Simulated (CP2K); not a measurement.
# The B K edge of boroxine in the gas phase

The B K edge of one free molecule of boroxine (B₃H₃O₃), computed by linear-response time-dependent DFT in CP2K (PBE with 45 % exact exchange, aug-cc-pVDZ basis) at a relaxed geometry; the core level is corrected by the GW2X method. Each line is drawn as a Gaussian of 0.6 eV full width. The dashed line marks the ionisation threshold.

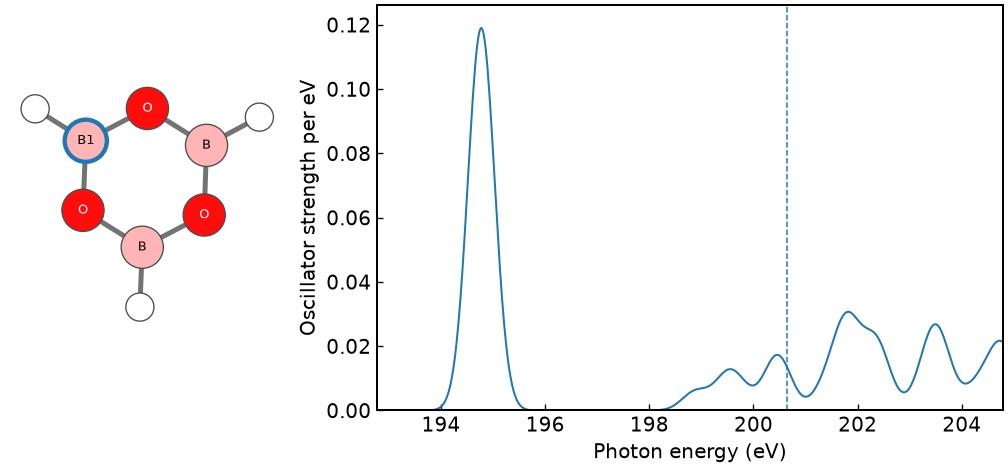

The first maximum lies at 194.8 eV, 5.9 eV below the threshold at 200.6 eV. B1 stands for three atoms with the same bonds; the curves are for one atom. Vibrations and relativity are left out; lines and thresholds can be off by up to about 3 eV. Lines above the threshold stand for a continuum and depend on the basis set.

Cost of the run (CP2K, core-level spectrum, PBEh(45%), all-electron, B3H3O3, 9 atoms, basis aug-cc-pVDZ): 17 s of wall time on 2 threads of Arm Neoverse V2, shared host.
